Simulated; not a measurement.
# Phonons of TiNiB in the AlB2 type, part 2 of 3

The plan: relax TiNiB in the AlB2 type, check its phonons, and, if the lattice is stable, compute its Eliashberg function and ρ(T).

DFT PBEsol, scalar-relativistic, plane waves, PAW; PAW set soft_1.

So far. Step 2 (Rough relaxation): The largest force is now zero by symmetry and the largest stress component 0.22 GPa. Step 3 (Relaxing cell and atoms): The largest force is now zero by symmetry and the largest stress component 0.0058 GPa. The relaxed cell has a = 3.570, c = 2.877 Å (conventional setting).

The structure was built from a prototype and need not be the compound's stable phase.

## (4) Relaxing tightly for phonons

No force is left; the cell is relaxed once more with another smearing and tight thresholds.

Contents of input.yaml:

```yaml
crystal:
  lattice:
    - [3.5697563324, -3.0361e-06, 0.0]
    - [-1.7848755368, 3.0915011872, 0.0]
    - [0.0, 0.0, 2.8773020842]
  atoms:
    - { symbol: Ti, position: [0.0, 0.0, 0.0] }
    - { symbol: B, position: [0.3333333333, 0.6666666667, 0.5] }
    - { symbol: Ni, position: [0.6666666667, 0.3333333333, 0.5] }
kpoints:
  mp_grid: { grid: [9, 9, 10] }
hamiltonian:
  xc: pbesol
  pseudopotentials: { kind: paw, paw: { folder: soft_1 }, xc_functional: pbe }
scf:
  occupations: { method: methfessel_paxton, width: 0.2 }
output:
  forces: true
  stress: true
  eigenvalues: true
relax:
  adjacent_minimum: "off"
  f_tol: 0.001
  max_steps: 60
  cell: { stress_tol: 0.01 }
```

Command:

```
$ dft run input.yaml --threads 4 --pin off --max-ram 12288MiB --backend cpu --events-out ev --progress --plain --runs-dir out
```

Numbers of over 12 decimals in the logs are rounded to 6 here.

Log:

```text
[the first part of the log is left out]
  E_paw        = -2711.220699  (= ΣΔE_a)
  E_vpaw       = -767.814645  (= ΣTr[D̂ρ^β])
  E_aug_tail   = 0.000813  (compensation charges beyond the density's cutoff)
  E_ewald      = -3999.328137
  E_core_change = 0.351385  (= ΣΔE_core)
  E_smearing   = 0.001226  (= −TS)
  E_closure    = 0.000000  (closes the sum)
  Σ components = -8432.997616   (vs F -8432.997616, Δ=0.00e0)
[...]
--- Stress (GPa, compression-positive) ---
       -0.002307      -0.000000       0.000000
       -0.000000      -0.002307       0.000000
        0.000000       0.000000      -0.004182
  P = ⅓ Tr σ = -0.0029 GPa (-0.029 kbar)
--- Band table (eV; the first three rows and the last of 72) ---
[...]
--- Relaxed structure (2 steps of the walk, 2 accepted, 1 SCFs on fresh bases) ---
[...]
cell:  # Å, volume = 31.7493 Å³
    - [3.569718, -3.0361024264655273e-6, 0.0]
    - [-1.784857, 3.091468, 0.0]
    - [0.0, 0.0, 2.876975]
  atoms:
    - { symbol: Ti, position: [0, 0, 0.0] }
    - { symbol: B, position: [0.333333, 0.666667, 0.5] }
    - { symbol: Ni, position: [0.666667, 0.333333, 0.5] }
```

It took 3.7 s on 4 threads of Arm Neoverse V2, shared host; peak memory 0.47 GiB.

Little changed from the start: no atom moved by 0.005 Å and no cell edge by 0.1 %.

Numbers from this step:

```
pressure : -0.002932 GPa
```

The largest force is now zero by symmetry and the largest stress component 0.0042 GPa, small enough for phonons.

## (5) Lattice stability: q 2×2×2, k 6×6×6

Couplings are defined for a stable lattice alone, so phonons come first.

Contents of input.yaml:

```yaml
crystal:
  lattice:
    - [3.5697182715, -3.0361e-06, 0.0]
    - [-1.7848565064, 3.0914682256, 0.0]
    - [0.0, 0.0, 2.8769751245]
  atoms:
    - { symbol: Ti, position: [0.0, 0.0, 0.0] }
    - { symbol: B, position: [0.3333333333, 0.6666666667, 0.5] }
    - { symbol: Ni, position: [0.6666666667, 0.3333333333, 0.5] }
kpoints:
  mp_grid: { grid: [6, 6, 6] }
hamiltonian:
  xc: pbesol
  pseudopotentials: { kind: paw, paw: { folder: soft_1 }, xc_functional: pbe }
scf:
  occupations: { method: methfessel_paxton, width: 0.2 }
output:
  eigenvalues: true
phonons:
  method: dfpt
  qmesh: [2, 2, 2]
  temperatures: { t_max: 1000, t_step: 50 }
  qpath:
    path:
      - [[0.0, 0.0, 0.0], [0.5, 0.0, 0.0], [0.33333333, 0.33333333, 0.0], [0.0, 0.0, 0.0], [0.0, 0.0, 0.5], [0.5, 0.0, 0.5], [0.33333333, 0.33333333, 0.5], [0.0, 0.0, 0.5]]
      - [[0.5, 0.0, 0.5], [0.5, 0.0, 0.0]]
      - [[0.33333333, 0.33333333, 0.5], [0.33333333, 0.33333333, 0.0]]
    npoints: 10
```

Log:

```text
[...]
Crystal: 3 atoms, lattice volume = 31.749 Å³
Basis set: ecut = 420 eV, 627 PW (Γ), exchange–correlation on 48×48×40 points (8 copies of the dense FFT grid, shifted against one another)
Bands: 21, of which v1, the nominal top of the filled ones, is band 17 counted from 1 (16 counted from 0)
Symmetry: 12 space group operations
k-points: 28 of 216 (time reversal used)
[...]
SCF iter   1: F=—  HF=-8433.738510 eV  |F-HF|=—  |Δ(HF+E_count)|=         —  Δρ=1.01e-1  dr2=2.90e0  ethr=3.10e-3  ⟨swp⟩=3.9  Hψ=2155  notcnv=0
[...]
SCF iter   9: F=-8433.013980 eV  HF=-8433.013980 eV  |F-HF|=3.64e-12  |Δ(HF+E_count)|=  3.82e-11  S|Δr|=    0.00e0  Δρ=1.67e-7  dr2=5.03e-12  ethr=1.00e-12  ⟨swp⟩=4.3  Hψ=2835  notcnv=0
the search or the solves at the SCF's close seem to have found levels that the self-consistency loop had missed (the run counts 1). By its estimate they hold under 1e-12 electrons; where the run keeps them, the occupations were computed again with them
SCF 1 converged in 9 iterations: F = -8433.013980 eV  dr2 = 5.03e-12
[...]
phonons: the bands overlap, so this run is a metal and interpolates without the dipole-dipole term. If the crystal is really an insulator or semiconductor, its LO-TO splitting is missing
NSCF: frozen V_eff on 28 k-points
[...]
DFPT response loops at q = (0, 0, 0) (fractional): preconditioner auto → Kerker (q_TF=auto, 2.746 Å⁻¹) (partly filled bands, converged f_vac=0.000); β = 1.00, the filter's whole step (`scf.mixing.beta` (0.50) is not read by the response loops under this deck's `scf.mixing.preconditioner`; to damp them name `kerker` or `kerker_dos`, under which they read `scf.mixing.beta`, and type it under 1.00, their step now; both keys bind the ground state too); Broyden in place of MSR1
[...]
SCF converged after 9 iterations
Stability not checked: this state was not tested for a lower state beside it, because cold or Methfessel-Paxton smearing, or corrected tetrahedra, fill the levels in a way that the test cannot read (fill_not_monotonic; see scf.lower_state_search)
Free energy (F): -8433.013980 eV
[...]
Internal energy: -8433.014003 eV  (E = F + TS)
E sigma→0 (E₀):  -8433.013986 eV
Entropy (-TS):   0.000023 eV (0.008 meV/atom)
Fermi energy:    15.684287 eV
[...]
--- Band table (eV; the first three rows and the last of 28) ---
  k-point 0: bands = [... 13 lower, 13.6008, 15.0976, 15.0976, 15.5989, 18.0647, 18.0647, 19.1872, 21.5515]
  k-point 1: bands = [... 13 lower, 13.3467, 15.4747, 15.4747, 15.7375, 17.7343, 17.7343, 18.2749, 21.4604]
  k-point 2: bands = [... 13 lower, 12.8022, 15.0865, 16.4232, 16.4232, 17.4077, 17.4077, 18.6722, 20.5224]
  k-point 27: bands = [... 13 lower, 13.5586, 14.2381, 14.6148, 14.7748, 15.1489, 18.5722, 19.7853, 19.9096]
--- Phonons (Γ-DFPT): 6 representative perturbations + reference (Σ response iterations 21) ---
  ASR residual: 7.032e-5 → 0.000e0 eV/Å²; symmetrization residual: 6.410e-7 eV/Å²
  ASR residual per site (eV/Å²): 3.96e-5 1.98e-5 7.03e-5
  Γ frequencies (cm⁻¹): 0.00 0.00 0.00 226.65 226.65 245.26 377.80 532.72 532.72
--- Phonons (arbitrary-q DFPT): 4 irreducible q on the 2×2×2 mesh ---
  q = [0.0000, 0.0000, 0.0000] (star 1, of the zone-centre solve; hermiticity 1.11e-7, symmetrization 1.74e-8): 0.00 0.00 0.00 226.65 226.65 245.26 377.80 532.72 532.72
  q = [0.0000, 0.0000, -0.5000] (star 1, 6 solved perturbations in 324 linear systems a pass and spin channel, the states on 80 of 216 k-point pairs; hermiticity 1.57e-7, symmetrization 1.31e-7): -287.28 82.91 185.96 185.96 192.94 192.94 315.14 509.63 509.63
[...]
sum rule: each row above includes the acoustic sum rule's correction from the zone centre's row sums; it moved no ω² by more than (0.71 cm⁻¹)²
  mesh force constants: q→R imaginary residual 2.03e-17; ASR residual 7.032e-5 → 0.000e0 eV/Å²; symmetrization residual 1.243e-14 eV/Å²
  interpolated dispersion: 93 rows × 9 modes
  density of states and harmonic sums: on the 20×20×22 q-mesh, interpolated from the force constants of a 2×2×2 supercell (no non-analytic term)
  largest difference from the sums on the solved wave vectors: F 8.60e-2 eV, S 1.20e-4 and C_V 3.89e-5 eV/K
  zero-point energy: 0.150923 eV/cell   skipped modes (ω ≤ 0): 445, of them read as no rigid motion or as one in doubt: 442 (8.472e-1 modes/cell left out, lowest -287.28 cm⁻¹)   left out of the sums: 9.42e-2 of the cell's modes: C_V's classical limit lies that fraction below 3 k_B per atom; for a crystal, a wire or a layer, F and S can be off by more, and a phonons.interpolated_qmesh denser along its periods is the remedy for the sampling
```

Wall time 32 s (4 threads); peak memory 0.62 GiB.

The column dr2 measures how far the density is from self-consistency, as an energy; F and HF (Harris–Foulkes) agree once it is small.

This step gave:

| Item | Value |
| --- | --- |
| share of imaginary modes in the plain interpolation between solved wavevectors | 0.0964 |
| highest frequency, solved or plainly interpolated | 578.4 cm⁻¹ |

Solved on the 2×2×2 mesh alone; all other wavevectors are interpolated. The phonon branches at the labelled points (cm⁻¹):

```csv
point,branch 1,branch 2,branch 3,branch 4,branch 5,branch 6,branch 7,branch 8,branch 9
Γ,0,0,0,227,227,245,378,533,533
M,163,176,181,216,218,284,337,561,574
K,179,180,186,209,214,297,331,566,578
Γ,0,0,0,227,227,245,378,533,533
A,-287,83,186,186,193,193,315,510,510
L,-229,-152,199,203,244,255,327,546,572
H,-222,-159,202,211,250,256,326,554,577
A,-287,83,186,186,193,193,315,510,510
jump to L,-229,-152,199,203,244,255,327,546,572
M,163,176,181,216,218,284,337,561,574
jump to H,-222,-159,202,211,250,256,326,554,577
K,179,180,186,209,214,297,331,566,578
```

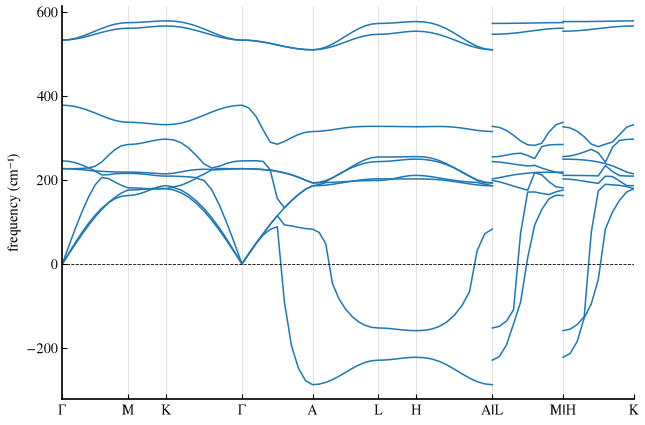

Phonon branches along the path.

Lowest modes at the softest wavevector of the mesh. The modes at q = (0.000, 0.000, 0.500) (shares of kinetic energy by element, %) (negative means imaginary):

```csv
mode,frequency (cm⁻¹),Ti %,B %,Ni %
1,-287.3,0,90,10
2,82.9,0,10,90
3,186.0,100,0,0
4,186.0,100,0,0
5,192.9,0,9,91
6,192.9,0,9,91
```

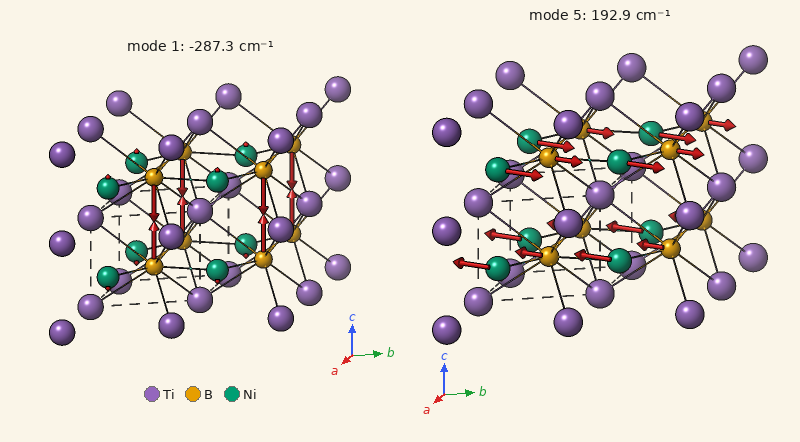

Displacement patterns of modes 1 and 5 at q = (0.000, 0.000, 0.500); arrows are exaggerated. Bonds to atoms that aren't drawn are left out. 2×2×2 cells are drawn. Some periodic images of atoms are drawn too.

Among the solved wavevectors the lowest mode, translations apart, is -287 cm⁻¹, imaginary.

## (6) Phonons: q 3×3×2, k 9×9×8

An imaginary mode on so few k-points may come from the sampling, so the phonons are repeated with another q and k mesh.

Changes to input.yaml since step 5:

```diff
@@ -10,3 +10,3 @@
 kpoints:
-  mp_grid: { grid: [6, 6, 6] }
+  mp_grid: { grid: [9, 9, 8] }
 hamiltonian:
@@ -20,3 +20,3 @@
   method: dfpt
-  qmesh: [2, 2, 2]
+  qmesh: [3, 3, 2]
   temperatures: { t_max: 1000, t_step: 50 }
```

Log:

```text
[...]
Crystal: 3 atoms, lattice volume = 31.749 Å³
Basis set: ecut = 420 eV, 627 PW (Γ), exchange–correlation on 48×48×40 points (8 copies of the dense FFT grid, shifted against one another)
Bands: 21, of which v1, the nominal top of the filled ones, is band 17 counted from 1 (16 counted from 0)
Symmetry: 12 space group operations
k-points: 60 of 648 (time reversal used)
[...]
SCF iter   1: F=—  HF=-8433.725398 eV  |F-HF|=—  |Δ(HF+E_count)|=         —  Δρ=1.01e-1  dr2=2.95e0  ethr=3.10e-3  ⟨swp⟩=3.9  Hψ=4616  notcnv=0
[...]
SCF iter  10: F=-8432.995027 eV  HF=-8432.995027 eV  |F-HF|=1.82e-12  |Δ(HF+E_count)|=  5.46e-12  S|Δr|=    0.00e0  Δρ=1.34e-7  dr2=3.19e-12  ethr=1.00e-12  ⟨swp⟩=5.4  Hψ=5618  notcnv=0
SCF 1 converged in 10 iterations: F = -8432.995027 eV  dr2 = 3.19e-12
[...]
SCF converged after 10 iterations
[...]
Free energy (F): -8432.995027 eV
[...]
Internal energy: -8432.986074 eV  (E = F + TS)
E sigma→0 (E₀):  -8432.992789 eV
Entropy (-TS):   -0.008954 eV (-2.985 meV/atom)
Fermi energy:    15.713067 eV
[...]
--- Band table (eV; the first three rows and the last of 60) ---
  k-point 0: bands = [... 13 lower, 13.5894, 15.1007, 15.1007, 15.6231, 18.0930, 18.0930, 19.1871, 21.5616]
  k-point 1: bands = [... 13 lower, 13.4438, 15.3153, 15.3153, 15.7400, 17.8794, 17.8794, 18.5583, 21.5512]
  k-point 2: bands = [... 13 lower, 13.0692, 15.4783, 15.9128, 15.9128, 17.5467, 17.5467, 18.2113, 21.1036]
  k-point 59: bands = [... 13 lower, 13.5755, 14.2550, 14.6066, 14.7563, 15.1326, 18.6056, 19.7845, 19.9064]
[...]
ASR residual: 7.913e-5 → 0.000e0 eV/Å²; symmetrization residual: 7.203e-7 eV/Å²
  ASR residual per site (eV/Å²): 4.24e-5 3.03e-5 7.91e-5
  Γ frequencies (cm⁻¹): 0.00 0.00 0.00 235.65 235.65 237.51 383.65 536.10 536.10
--- Phonons (arbitrary-q DFPT): 6 irreducible q on the 3×3×2 mesh ---
[...]
interpolated dispersion: 93 rows × 9 modes
[...]
```

Elapsed: 2.8 min, on 4 threads; peak memory 1.1 GiB; 11 min of CPU time.

Numbers from this step:

- share of imaginary modes in the plain interpolation between solved wavevectors: 0.1103
- highest frequency, solved or plainly interpolated: 588.6 cm⁻¹

Solved on the 3×3×2 mesh alone; all other wavevectors are interpolated. Phonon branches along the path, in cm⁻¹:

```csv
point,branch 1,branch 2,branch 3,branch 4,branch 5,branch 6,branch 7,branch 8,branch 9
Γ,0,0,0,236,236,238,384,536,536
M,146,157,169,180,216,280,338,550,567
K,-28,169,179,216,234,283,338,541,589
Γ,0,0,0,236,236,238,384,536,536
A,-398,105,185,185,196,196,331,502,502
L,-334,-160,188,196,231,239,318,535,571
H,-324,-148,190,195,252,259,316,528,582
A,-398,105,185,185,196,196,331,502,502
jump to L,-334,-160,188,196,231,239,318,535,571
M,146,157,169,180,216,280,338,550,567
jump to H,-324,-148,190,195,252,259,316,528,582
K,-28,169,179,216,234,283,338,541,589
```

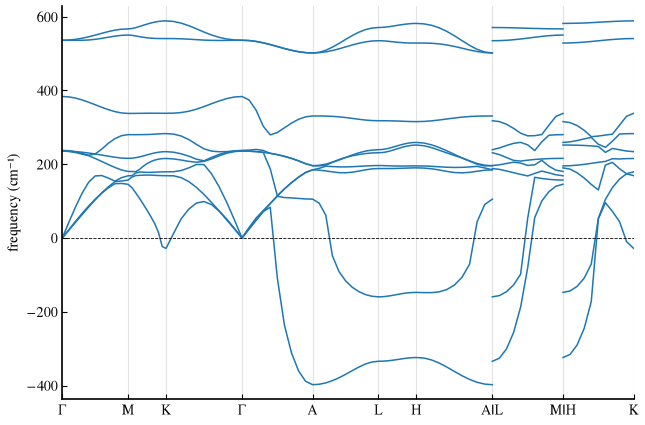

Phonon branches along the path.

Lowest modes at the softest wavevector of the mesh. Modes at q = (0.000, 0.000, 0.500), with each element's share of the kinetic energy (negative means imaginary):

```csv
mode,frequency (cm⁻¹),Ti %,B %,Ni %
1,-397.8,0,94,6
2,105.3,0,6,94
3,184.8,100,0,0
4,184.8,100,0,0
5,195.9,0,8,92
6,195.9,0,8,92
```

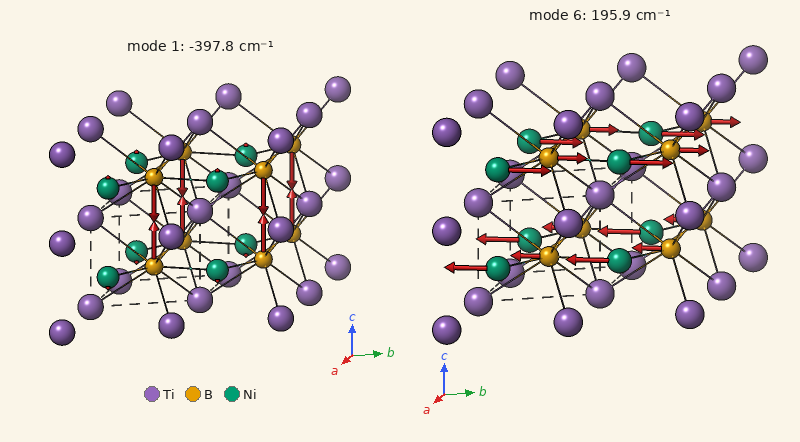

Displacement patterns of modes 1 and 6 at q = (0.000, 0.000, 0.500); arrows are exaggerated. Bonds to atoms that aren't drawn are left out. 2×2×2 cells are drawn. Some periodic images of atoms are drawn too.

The modes has structure finer than the step of the table below, so its rows give means over 50 cm⁻¹, whole bins alone (the curve runs from -405 to 616 cm⁻¹). Peaks (cm⁻¹: height): B 333.2: 0.00525, 532.3: 0.0415; Ni -142.0: 0.00458, 198.4: 0.0300; Ti 224.1: 0.0276, 314.0: 0.011.

Phonopy on the run's constants, 19x19x19 mesh, Gaussian sigma 7.3 cm⁻¹. Table of modes by wavenumber; means over each step; values in 1/cm⁻¹/cell:

```csv
wavenumber (cm⁻¹),B,Ni,Ti
-350,0.00258,1.0e-4,1.5e-5
-300,0.00260,7.6e-5,2.3e-5
-250,0.00148,6.4e-5,2.0e-5
-200,0.00102,3.2e-5,1.9e-5
-150,8.7e-4,0.00274,7.3e-4
-100,0.00103,0.00278,8.9e-4
-50,3.3e-4,0.00113,3.8e-4
0,1.1e-4,5.4e-4,2.1e-4
50,2.2e-4,0.00269,0.00179
100,4.7e-4,0.00457,0.00419
150,0.00186,0.00732,0.00893
200,0.00214,0.0208,0.0176
250,0.00189,0.0125,0.0143
300,0.00262,0.00221,0.00907
350,0.00306,9.1e-5,0.00127
400,1.3e-4,5.4e-6,5.8e-6
450,5.0e-8,0,0
500,0.00604,3.5e-4,7.5e-5
550,0.0270,0.00158,3.9e-4
```

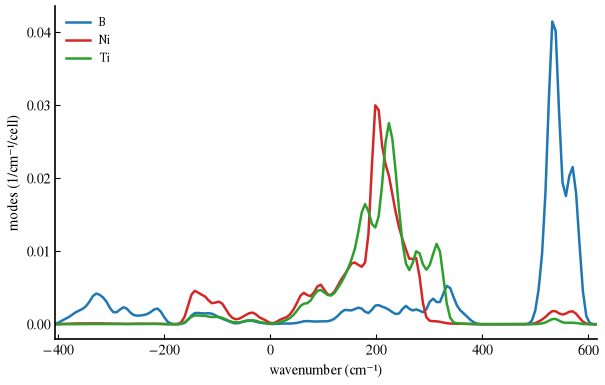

Modes, plotted against wavenumber.

No LO-TO term; unit eigenvectors of the mass-weighted matrix. Modes at Γ, with each element's share of the kinetic energy:

```csv
mode,frequency (cm⁻¹),symmetry,Ti %,B %,Ni %
1,0.0,unnamed,41,9,50
2,0.0,unnamed,41,9,50
3,0.0,unnamed,41,9,50
4,235.7,E',58,2,39
5,235.7,E',58,2,39
6,237.5,A2'',55,0,45
7,383.6,A2'',4,91,5
8,536.1,E',1,89,11
9,536.1,E',1,89,11
```

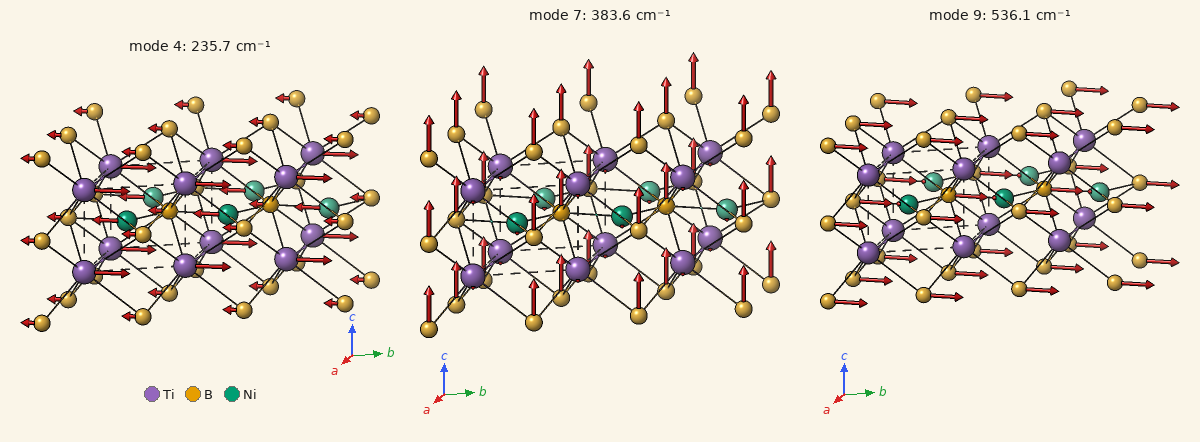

Displacement patterns of modes 4, 7 and 9 at Γ; arrows are exaggerated. 1×2×1 cells are drawn. Some periodic images of atoms are drawn too.

Among the solved wavevectors the lowest mode, translations apart, is -398 cm⁻¹, imaginary.

(Continued in part 3 of 3.)

[Logs are printed without paths, hosts, clocks, repeated set-up lines and the standing remarks that a program may print on its own settings, such as how far it seeks lower states.]

[Hosts, paths, dates, database ids (printed as entryN), source tags and the programs' standing remarks are cut or masked in the printed files.]
